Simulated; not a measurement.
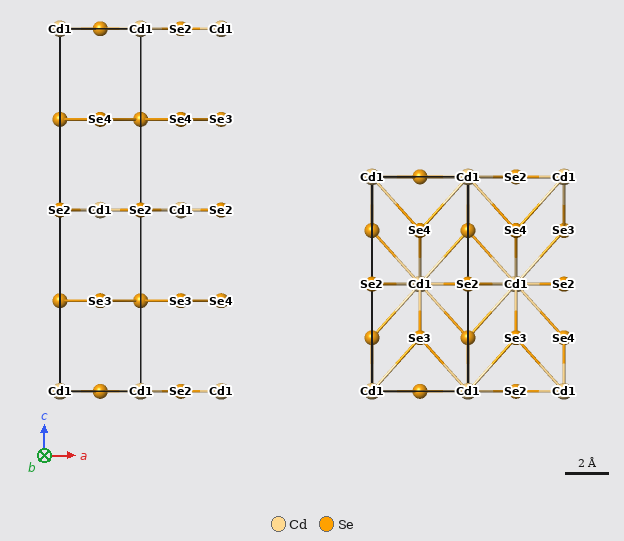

Two geometries of crystalline CdSe₃ (built on the TiAl3 (D0_22)_139 type) (coarse preliminary run), drawn at one scale. One is the start of a relaxation, the other its converged end. The picture is a ball-and-stick view of the conventional cell (2 times the calculation's cell), repeated 2 × 1 × 1 with one cell outlined, seen along the b axis. Lengths and directions refer to the drawn axes.

The calculation used DFT PBE, scalar-relativistic, plane waves, PAW. Settings: plane-wave cutoff 420 eV; k-point mesh 6 × 6 × 6; occupations gaussian; smearing width 0.1 eV; no spin polarisation; cell and atoms relaxed; force threshold 0.04 eV/Å; at most 70 steps.

Which one is relaxed?

Answer. The left one is the relaxed one. Case: TiAl3 (D0_22) type (I4/mmm, No. 139). After 18 accepted moves (21 points after the start) the energy has fallen by 435 meV per atom. All forces vanish by symmetry, so only the cell relaxes. The pressure goes from −6.78 to 0.01 GPa. At 3 points the geometry stayed and the basis and grid were re-selected for the new cell (energy shift of 28.1 meV per atom at most each time). The atoms keep their places relative to the cell (all moves are under 0.005 Å). The drawn cell changes as follows: a = b 4.513 → 3.790 Å (−16.0 %), c 10.081 → 17.044 Å (+69.1 %); the volume changes by +19.2 %. Some distances before and after: Cd1–Se3 3.383 → 4.663 Å, Cd1–Se2 3.191 → 2.680 Å, Se3–Se4 3.191 → 2.680 Å. The space group stays I4/mmm (No. 139).

Cost: the PBE cell relaxation behind this (4 atoms in its input) needed 3.9 min (wall time) on one thread of Arm Neoverse V1, with a peak memory of 0.59 GiB. Command: `dft run input.yaml --threads 1 --pin off --max-ram 2560MiB --backend cpu --events-out ev --progress --plain --runs-dir out`. The host was shared, and the program was a development build.
